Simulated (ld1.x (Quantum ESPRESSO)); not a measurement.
# Pseudopotential generation for Te: TM, PBEsol

Do these settings give a usable potential? It is generated, then checked for transferability, scattering, ghosts and hardness.

Program: ld1.x (Quantum ESPRESSO) 7.5. Reference atom: PBEsol, scalar-relativistic, spherical and spin-unpolarised. All values are calculated.

15 further runs of the same task are left out: 11 that didn't finish, 4 set aside as unsound or not needed.

## 1. Settings

Typed settings, in words:

```
element                 : tellurium (Te, Z = 52)
type                    : norm-conserving Troullier–Martins (Kleinman–Bylander form)
frozen core             : [Kr] 4d10
valence charge          : 6
reference configuration : 5s2 5p2 (charge +2)
partial waves           : 5s (bound): rc 1.50 bohr; 5p (bound): rc 1.75 bohr
local potential         : the p channel
core correction         : not asked for
```

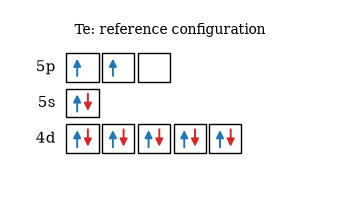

The outer shells as boxes. The arrows follow Hund's rule for the drawing; the calculation itself is spin-unpolarised.

## 2. Generating the potential

Te.in

```
 &input
   title='Te', zed=52., rel=1, dft='PBESOL', iswitch=3,
   config='[Kr] 4d10 5s2 5p2',
   nld=2, rlderiv=1.90, eminld=-4.0, emaxld=5.0, deld=0.02
 /
 &inputp
   pseudotype=2, tm=.true., lloc=1,
   nlcc=.false.,
   file_pseudopw='Te.UPF', file_wfcaegen='ae.wfc', file_wfcncgen='nc.wfc', file_beta='beta', file_chi='chi'
 /
2
5S  1  0   2.00   0.00  1.50  1.50  0.0
5P  2  1   2.00   0.00  1.75  1.75  0.0
 &test
   configts(1)='5s2 5p2'
 /
```

Command:

```console
$ ld1.x < Te.in > Te.out
```

What the program wrote to Te.out (without the banner and most projector matrices):

```text
     Program LD1 v.7.5
     --------------------------- All-electron run ----------------------------

     Te
     scalar relativistic calculation

     atomic number is 52.00
     dft =PBESOL   lsd =0 sic =0 latt =0  beta=0.20 tr2=1.0E-14
     Exchange-correlation= PBESOL
                           (   1   4  10   8   0   0   0)
     mesh =1245 r(mesh) =  99.36066 a.u. xmin = -7.00 dx = 0.01250
     1 Ry =  13.60569312 eV, c = 137.03599908

     n l     nl                  e(Ry)          e(Ha)          e(eV)
     1 0     1S 1( 2.00)     -2324.9854     -1162.4927    -31633.0374
     2 0     2S 1( 2.00)      -357.7755      -178.8878     -4867.7838
     2 1     2P 1( 6.00)      -321.3703      -160.6852     -4372.4662
     3 0     3S 1( 2.00)       -72.3317       -36.1659      -984.1232
     3 1     3P 1( 6.00)       -60.4996       -30.2498      -823.1386
     4 0     4S 1( 2.00)       -13.4947        -6.7474      -183.6050
     4 1     4P 1( 6.00)        -9.8250        -4.9125      -133.6764
     3 2     3D 1(10.00)       -42.5979       -21.2989      -579.5734
     4 2     4D 1(10.00)        -4.4796        -2.2398       -60.9479
     5 0     5S 1( 2.00)        -2.4108        -1.2054       -32.8006
     5 1     5P 1( 2.00)        -1.6432        -0.8216       -22.3573

     final scf error:  4.4E-15 reached in  23 iterations

     Etot =  -13581.136391 Ry,   -6790.568195 Ha, -184780.773992 eV

     Ekin =   14229.064136 Ry,    7114.532068 Ha,  193596.280062 eV
     Encl =  -32789.411308 Ry,  -16394.705654 Ha, -446122.667935 eV
     Eh   =    5323.261141 Ry,    2661.630570 Ha,   72426.657497 eV
     Exc  =    -344.050360 Ry,    -172.025180 Ha,   -4681.043615 eV

     normalization and overlap integrals

     s(1S/1S) =  1.000000  <r> =   0.0278  <r2> =    0.0010  r(max) =   0.0178
     s(2S/2S) =  1.000000  <r> =   0.1199  <r2> =    0.0169  r(max) =   0.1014
     s(2P/2P) =  1.000000  <r> =   0.1048  <r2> =    0.0134  r(max) =   0.0810
     s(3S/3S) =  1.000000  <r> =   0.3223  <r2> =    0.1187  r(max) =   0.2934
     s(3P/3P) =  1.000000  <r> =   0.3204  <r2> =    0.1191  r(max) =   0.2861
     s(4S/4S) =  1.000000  <r> =   0.7645  <r2> =    0.6607  r(max) =   0.7038
     s(4P/4P) =  1.000000  <r> =   0.8208  <r2> =    0.7685  r(max) =   0.7399
     s(3D/3D) =  1.000000  <r> =   0.2969  <r2> =    0.1044  r(max) =   0.2372
     s(4D/4D) =  1.000000  <r> =   0.9686  <r2> =    1.1012  r(max) =   0.8076
     s(5S/5S) =  1.000000  <r> =   1.9727  <r2> =    4.3745  r(max) =   1.7529
     s(5P/5P) =  1.000000  <r> =   2.3345  <r2> =    6.1554  r(max) =   2.0365

     ------------------------ End of All-electron run ------------------------

     --------------------- Generating NC pseudopotential ---------------------

      Generating local pot.: lloc=1, matching radius rcloc =   1.7500

      Wfc   5S  rcut= 1.490  Using Troullier-Martins method

     ------------------- End of pseudopotential generation -------------------

     [... the all-electron block is printed once more ...]


     Computing logarithmic derivative in   1.90128
     Message from routine run_pseudo:
     Warning: convergence not achieved
     Computing logarithmic derivative in   1.90128
     Computing the partial wave expansion
     R is outside the sphere for l=    0 j= 0.00
       no projector for channel:   1

     ---------------------- Testing the pseudopotential ----------------------

     Te
     scalar relativistic calculation

     atomic number is 52.00   valence charge is  6.00
     dft =PBESOL   lsd =0 sic =0 latt =0  beta=0.20 tr2=1.0E-14
     mesh =1245 r(mesh) =  99.36066 xmin = -7.00 dx = 0.01250

     n l     nl             e AE (Ry)        e PS (Ry)    De AE-PS (Ry)
     1 0     5S   1( 2.00)       -2.41080       -2.41080       -0.00000
     2 1     5P   1( 2.00)       -1.64323       -1.64322       -0.00001

     eps = 1.8E-11  iter =201

     Etot =  -13581.136391 Ry,   -6790.568195 Ha, -184780.773992 eV
     Etotps =   -14.109729 Ry,      -7.054865 Ha,    -191.972647 eV

     Ekin =       3.620271 Ry,       1.810136 Ha,      49.256302 eV
     Encl =     -21.926064 Ry,     -10.963032 Ha,    -298.319301 eV
     Ehrt =       6.663191 Ry,       3.331595 Ha,      90.657328 eV
     Ecxc =      -2.224062 Ry,      -1.112031 Ha,     -30.259906 eV
     Epseu=      -0.243065 Ry,      -0.121533 Ha,      -3.307071 eV

     ---------------------- End of pseudopotential test ----------------------
```

It took 3.5 s on 1 thread, shared host. (Generation and the later configuration tests together.)

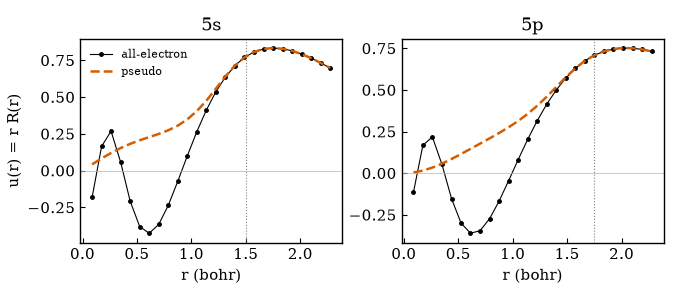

Bound waves of the atom and their pseudo partners (5s, 5p), with the matching radii dotted. The curves join 26 sampled radii, too few to resolve the innermost nodes.

## 3. Transferability test

Te.test.in

```
 &input
   title='Te', zed=52., rel=1, dft='PBESOL', iswitch=2,
   config='[Kr] 4d10 5s2 5p2'
 /
 &test
   file_pseudo='Te.UPF', nconf=8,
   configts(1)='5s2 5p2',
   configts(2)='5s2 5p4',
   configts(3)='5s2 5p3',
   configts(4)='5s2 5p1',
   configts(5)='5s0 5p6',
   configts(6)='5s1 5p4',
   configts(7)='5s1 5p5',
   configts(8)='5s2 5p3.5'
 /
```

Command:

```console
$ ld1.x < Te.test.in > Te.test.out
```

Te.test.out, the pseudopotential blocks, each with the warnings that came before it:

```text
     ---------------------- Testing the pseudopotential ----------------------

     Te
     scalar relativistic calculation

     atomic number is 52.00   valence charge is  6.00
     dft =PBESOL   lsd =0 sic =0 latt =0  beta=0.20 tr2=1.0E-14
     mesh =1245 r(mesh) =  99.36066 xmin = -7.00 dx = 0.01250

     n l     nl             e AE (Ry)        e PS (Ry)    De AE-PS (Ry)
     1 0     5S   1( 2.00)       -2.41080       -2.41080       -0.00000
     2 1     5P   1( 2.00)       -1.64323       -1.64322       -0.00001

     eps = 4.3E-15  iter =137

     Etot =  -13581.136391 Ry,   -6790.568195 Ha, -184780.773992 eV
     Etotps =   -14.109729 Ry,      -7.054865 Ha,    -191.972647 eV

     Ekin =       3.620271 Ry,       1.810136 Ha,      49.256302 eV
     Encl =     -21.926064 Ry,     -10.963032 Ha,    -298.319301 eV
     Ehrt =       6.663191 Ry,       3.331595 Ha,      90.657328 eV
     Ecxc =      -2.224062 Ry,      -1.112031 Ha,     -30.259906 eV
     Epseu=      -0.243065 Ry,      -0.121533 Ha,      -3.307071 eV

     ---------------------- End of pseudopotential test ----------------------

     Warning: convergence not achieved
     ---------------------- Testing the pseudopotential ----------------------

     Te
     scalar relativistic calculation

     atomic number is 52.00   valence charge is  6.00
     dft =PBESOL   lsd =0 sic =0 latt =0  beta=0.20 tr2=1.0E-14
     mesh =1245 r(mesh) =  99.36066 xmin = -7.00 dx = 0.01250

     n l     nl             e AE (Ry)        e PS (Ry)    De AE-PS (Ry)
     1 0     5S   1( 2.00)       -1.11363       -1.11294       -0.00069
     2 1     5P   1( 4.00)       -0.43862       -0.43809       -0.00053

     eps = 2.1E-11  iter =201

     Etot =  -13583.173909 Ry,   -6791.586954 Ha, -184808.495841 eV
     Etotps =   -16.146620 Ry,      -8.073310 Ha,    -219.685957 eV
     dEtot_ae =      -2.037518 Ry
     dEtot_ps =      -2.036891 Ry,   Delta E=      -0.000628 Ry

     Ekin =       4.592124 Ry,       2.296062 Ha,      62.479029 eV
     Encl =     -30.404303 Ry,     -15.202152 Ha,    -413.671618 eV
     Ehrt =      13.159725 Ry,       6.579862 Ha,     179.047175 eV
     Ecxc =      -3.301157 Ry,      -1.650578 Ha,     -44.914524 eV
     Epseu=      -0.193009 Ry,      -0.096504 Ha,      -2.626019 eV

     ---------------------- End of pseudopotential test ----------------------

     Warning: convergence not achieved
     ---------------------- Testing the pseudopotential ----------------------

     Te
     scalar relativistic calculation

     atomic number is 52.00   valence charge is  6.00
     dft =PBESOL   lsd =0 sic =0 latt =0  beta=0.20 tr2=1.0E-14
     mesh =1245 r(mesh) =  99.36066 xmin = -7.00 dx = 0.01250

     n l     nl             e AE (Ry)        e PS (Ry)    De AE-PS (Ry)
     1 0     5S   1( 2.00)       -1.72772       -1.72703       -0.00070
     2 1     5P   1( 3.00)       -1.00816       -1.00743       -0.00074

     eps = 2.0E-11  iter =201

     Etot =  -13582.457072 Ry,   -6791.228536 Ha, -184798.742778 eV
     Etotps =   -15.430295 Ry,      -7.715147 Ha,    -209.939856 eV
     dEtot_ae =      -1.320681 Ry
     dEtot_ps =      -1.320565 Ry,   Delta E=      -0.000116 Ry

     Ekin =       4.217257 Ry,       2.108628 Ha,      57.378699 eV
     Encl =     -26.431233 Ry,     -13.215617 Ha,    -359.615248 eV
     Ehrt =       9.788726 Ry,       4.894363 Ha,     133.182398 eV
     Ecxc =      -2.791625 Ry,      -1.395812 Ha,     -37.981987 eV
     Epseu=      -0.213419 Ry,      -0.106710 Ha,      -2.903718 eV

     ---------------------- End of pseudopotential test ----------------------

     Warning: convergence not achieved
     ---------------------- Testing the pseudopotential ----------------------

     Te
     scalar relativistic calculation

     atomic number is 52.00   valence charge is  6.00
     dft =PBESOL   lsd =0 sic =0 latt =0  beta=0.20 tr2=1.0E-14
     mesh =1245 r(mesh) =  99.36066 xmin = -7.00 dx = 0.01250

     n l     nl             e AE (Ry)        e PS (Ry)    De AE-PS (Ry)
     1 0     5S   1( 2.00)       -3.14526       -3.14623        0.00097
     2 1     5P   1( 1.00)       -2.32733       -2.32904        0.00171

     eps = 3.7E-12  iter =201

     Etot =  -13579.155171 Ry,   -6789.577586 Ha, -184753.818130 eV
     Etotps =   -12.127175 Ry,      -6.063587 Ha,    -164.998621 eV
     dEtot_ae =       1.981219 Ry
     dEtot_ps =       1.982554 Ry,   Delta E=      -0.001335 Ry

     Ekin =       2.809818 Ry,       1.404909 Ha,      38.229526 eV
     Encl =     -17.010487 Ry,      -8.505244 Ha,    -231.439471 eV
     Ehrt =       3.987408 Ry,       1.993704 Ha,      54.251449 eV
     Ecxc =      -1.631713 Ry,      -0.815856 Ha,     -22.200583 eV
     Epseu=      -0.282201 Ry,      -0.141101 Ha,      -3.839541 eV

     ---------------------- End of pseudopotential test ----------------------

     ---------------------- Testing the pseudopotential ----------------------

     Te
     scalar relativistic calculation

     atomic number is 52.00   valence charge is  6.00
     dft =PBESOL   lsd =0 sic =0 latt =0  beta=0.20 tr2=1.0E-14
     mesh =1245 r(mesh) =  99.36066 xmin = -7.00 dx = 0.01250

     n l     nl             e AE (Ry)        e PS (Ry)    De AE-PS (Ry)
     1 0     5S   1( 0.00)       -1.22087       -1.21835       -0.00252
     2 1     5P   1( 6.00)       -0.51712       -0.51634       -0.00077

     eps = 6.5E-15  iter = 22

     Etot =  -13581.794612 Ry,   -6790.897306 Ha, -184789.729551 eV
     Etotps =   -14.768021 Ry,      -7.384011 Ha,    -200.929166 eV
     dEtot_ae =      -0.658221 Ry
     dEtot_ps =      -0.658292 Ry,   Delta E=       0.000070 Ry

     Ekin =       5.292029 Ry,       2.646014 Ha,      72.001716 eV
     Encl =     -29.495570 Ry,     -14.747785 Ha,    -401.307668 eV
     Ehrt =      12.628062 Ry,       6.314031 Ha,     171.813534 eV
     Ecxc =      -3.192542 Ry,      -1.596271 Ha,     -43.436748 eV

     ---------------------- End of pseudopotential test ----------------------

     Warning: convergence not achieved
     ---------------------- Testing the pseudopotential ----------------------

     Te
     scalar relativistic calculation

     atomic number is 52.00   valence charge is  6.00
     dft =PBESOL   lsd =0 sic =0 latt =0  beta=0.20 tr2=1.0E-14
     mesh =1245 r(mesh) =  99.36066 xmin = -7.00 dx = 0.01250

     n l     nl             e AE (Ry)        e PS (Ry)    De AE-PS (Ry)
     1 0     5S   1( 1.00)       -1.78516       -1.78406       -0.00109
     2 1     5P   1( 4.00)       -1.05345       -1.05253       -0.00092

     eps = 2.3E-11  iter =201

     Etot =  -13581.731441 Ry,   -6790.865720 Ha, -184788.870063 eV
     Etotps =   -14.704604 Ry,      -7.352302 Ha,    -200.066324 eV
     dEtot_ae =      -0.595050 Ry
     dEtot_ps =      -0.594874 Ry,   Delta E=      -0.000176 Ry

     Ekin =       4.571054 Ry,       2.285527 Ha,      62.192364 eV
     Encl =     -25.962522 Ry,     -12.981261 Ha,    -353.238112 eV
     Ehrt =       9.525518 Ry,       4.762759 Ha,     129.601271 eV
     Ecxc =      -2.725415 Ry,      -1.362708 Ha,     -37.081164 eV
     Epseu=      -0.113238 Ry,      -0.056619 Ha,      -1.540683 eV

     ---------------------- End of pseudopotential test ----------------------

     Warning: convergence not achieved
     ---------------------- Testing the pseudopotential ----------------------

     Te
     scalar relativistic calculation

     atomic number is 52.00   valence charge is  6.00
     dft =PBESOL   lsd =0 sic =0 latt =0  beta=0.20 tr2=1.0E-14
     mesh =1245 r(mesh) =  99.36066 xmin = -7.00 dx = 0.01250

     n l     nl             e AE (Ry)        e PS (Ry)    De AE-PS (Ry)
     1 0     5S   1( 1.00)       -1.16895       -1.16854       -0.00041
     2 1     5P   1( 5.00)       -0.47910       -0.47861       -0.00049

     eps = 6.8E-12  iter =201

     Etot =  -13582.491441 Ry,   -6791.245721 Ha, -184799.210392 eV
     Etotps =   -15.464053 Ry,      -7.732027 Ha,    -210.399165 eV
     dEtot_ae =      -1.355050 Ry
     dEtot_ps =      -1.354324 Ry,   Delta E=      -0.000726 Ry

     Ekin =       4.936924 Ry,       2.468462 Ha,      67.170279 eV
     Encl =     -29.933039 Ry,     -14.966520 Ha,    -407.259747 eV
     Ehrt =      12.875572 Ry,       6.437786 Ha,     175.181084 eV
     Ecxc =      -3.240526 Ry,      -1.620263 Ha,     -44.089607 eV
     Epseu=      -0.102984 Ry,      -0.051492 Ha,      -1.401174 eV

     ---------------------- End of pseudopotential test ----------------------

     Warning: convergence not achieved
     ---------------------- Testing the pseudopotential ----------------------

     Te
     scalar relativistic calculation

     atomic number is 52.00   valence charge is  6.00
     dft =PBESOL   lsd =0 sic =0 latt =0  beta=0.20 tr2=1.0E-14
     mesh =1245 r(mesh) =  99.36066 xmin = -7.00 dx = 0.01250

     n l     nl             e AE (Ry)        e PS (Ry)    De AE-PS (Ry)
     1 0     5S   1( 2.00)       -1.41054       -1.40976       -0.00078
     2 1     5P   1( 3.50)       -0.71383       -0.71311       -0.00072

     eps = 6.4E-12  iter =201

     Etot =  -13582.886740 Ry,   -6791.443370 Ha, -184804.588705 eV
     Etotps =   -15.859696 Ry,      -7.929848 Ha,    -215.782154 eV
     dEtot_ae =      -1.750349 Ry
     dEtot_ps =      -1.749966 Ry,   Delta E=      -0.000383 Ry

     Ekin =       4.433098 Ry,       2.216549 Ha,      60.315372 eV
     Encl =     -28.494770 Ry,     -14.247385 Ha,    -387.691097 eV
     Ehrt =      11.460183 Ry,       5.730092 Ha,     155.923740 eV
     Ecxc =      -3.056158 Ry,      -1.528079 Ha,     -41.581143 eV
     Epseu=      -0.202050 Ry,      -0.101025 Ha,      -2.749026 eV

     ---------------------- End of pseudopotential test ----------------------
```

Excitation and ionisation energies from 5s2 5p2, with the error of the potential. A star marks tests that logged a warning.

```csv
valence configuration,charge,ΔE all-electron (eV),error AE − PS (meV)
5s2 5p4 *,0,-27.722,-8.5
5s2 5p3 *,+1,-17.969,-1.6
5s2 5p1 *,+3,26.956,-18
5s0 5p6,0,-8.956,+1.0
5s1 5p4 *,+1,-8.096,-2.4
5s1 5p5 *,0,-18.436,-9.9
5s2 5p3.5 *,+0.5,-23.815,-5.2
```

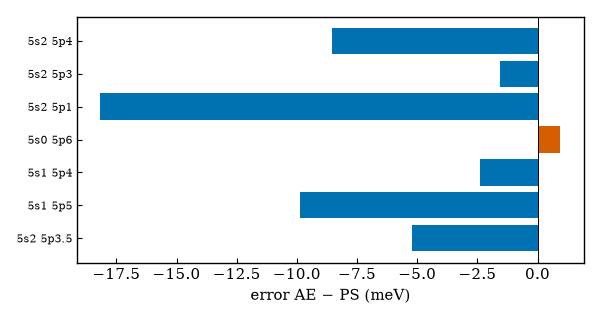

Error of the potential in each test configuration.

## 4. Logarithmic derivatives

Taken from the files of the generation run. The phase is arctan(r·u′/u) with u = r·R, unwrapped, with energies in Ry. A pole is an energy at which the radial function vanishes at the test radius. The pseudo phase is shifted by a multiple of π to meet the all-electron one at the reference energy. Levels narrower than the energy grid can be missing from the poles. The last column is the largest difference on the grid between −1 and +1 Ry.

| channel | radius (bohr) | reference (Ry) | poles AE | poles PS | window around the reference with phases within 0.05 rad (Ry) | largest difference near zero (rad) |
| --- | --- | --- | --- | --- | --- | --- |
| s | 1.90 | -2.41 | 2.03 | 3.23 | below 2.9 | 0.034 |
| p | 1.90 | -1.64 | 4.14 | 2.62 | below 1.0 | 0.048 |

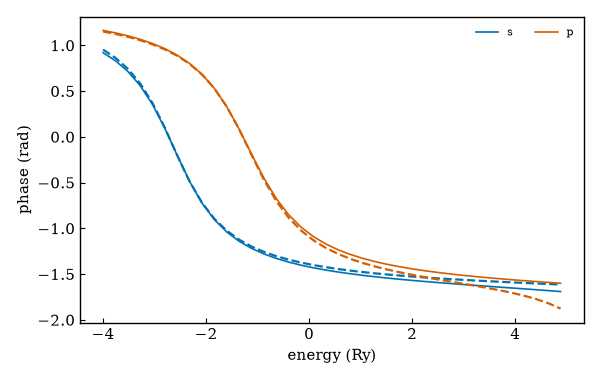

All-electron (solid) and pseudo (dashed) phases against energy.

## 5. Cutoff and ghost test in a Bessel basis

This step uses the generator's waves and projectors in a separate script. Basis: spherical Bessel functions vanishing at 20 bohr, q² up to the cutoff; potential fixed at the reference.

All-electron valence levels (Ry): 5s -2.4108, 5p -1.6432. The lowest levels of each channel (Ry) by cutoff; the last column sums, over occupied levels, occupation times the distance from the level at 400 Ry. A positive value at high cutoff is not a bound level.

```csv
cutoff (Ry),s #1,s #2,p #1,d #1,f #1,Σ f·Δε (mRy)
8,-4.4722,-2.3024,-1.6149,-0.8425,-0.3239,273.5
12,-6.9060,-2.3425,-1.6251,-0.8442,-0.3242,172.9
18,-7.7434,-2.3520,-1.6270,-0.8480,-0.3242,150.1
30,-8.1148,-2.3956,-1.6386,-0.8486,-0.3244,39.5
40,-8.7272,-2.4036,-1.6421,-0.8498,-0.3244,16.7
50,-8.7695,-2.4051,-1.6422,-0.8502,-0.3244,13.3
55,-8.8067,-2.4067,-1.6425,-0.8502,-0.3244,9.8
60,-8.8780,-2.4081,-1.6427,-0.8502,-0.3244,6.3
90,-9.0729,-2.4098,-1.6431,-0.8504,-0.3244,2.2
110,-9.1334,-2.4104,-1.6432,-0.8504,-0.3244,0.8
140,-9.1638,-2.4106,-1.6432,-0.8504,-0.3244,0.5
400,-9.1968,-2.4108,-1.6432,-0.8504,-0.3244,0.0
```

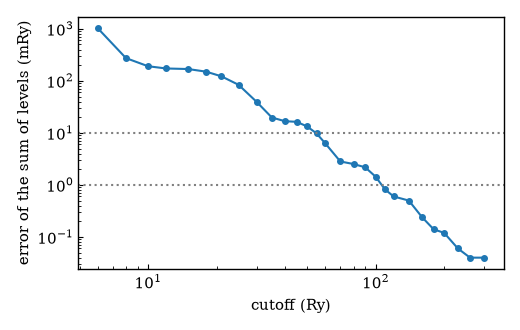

Occupation-weighted error of the valence levels against the cutoff; the dotted lines mark 10 and 1 mRy.

The sum stays within 10 mRy from 55 Ry and within 1 mRy from 110 Ry. The sum leaves out empty levels, which can need more. Ghost test: ghost state, bound below the all-electron valence or empty levels of the same l: s at -125.1 eV.

## 6. What came out

| quantity | value |
| --- | --- |
| cutoffs for 10 and 1 mRy, occupied levels | 55 Ry and 110 Ry |
| bound ghosts | s at -125.13 eV |
| largest test error (AE − PS) | -18 meV, for 5s2 5p1 (one of 6 tests with a warning) |
| largest phase difference near zero energy, channels read | 0.048 rad |

What this shows: A bound ghost (s) makes it unfit for use: electrons can fall into a state that the atom doesn't have. By total energies transferability is good: the largest error is 18 meV on 27.0 eV, for 5s2 5p1. Atomic tests can pass in spite of a ghost, since they solve only for the levels asked. By its cutoff, 55 Ry for the looser tolerance, it is of middling hardness. The slowest occupied level is 5s: taken alone it needs 90 Ry to come within 1 mRy, against 50 Ry for 5p. Of the channels read, p scatters worst near zero energy, by up to 0.05 rad. All of this concerns the isolated atom, not yet a solid.
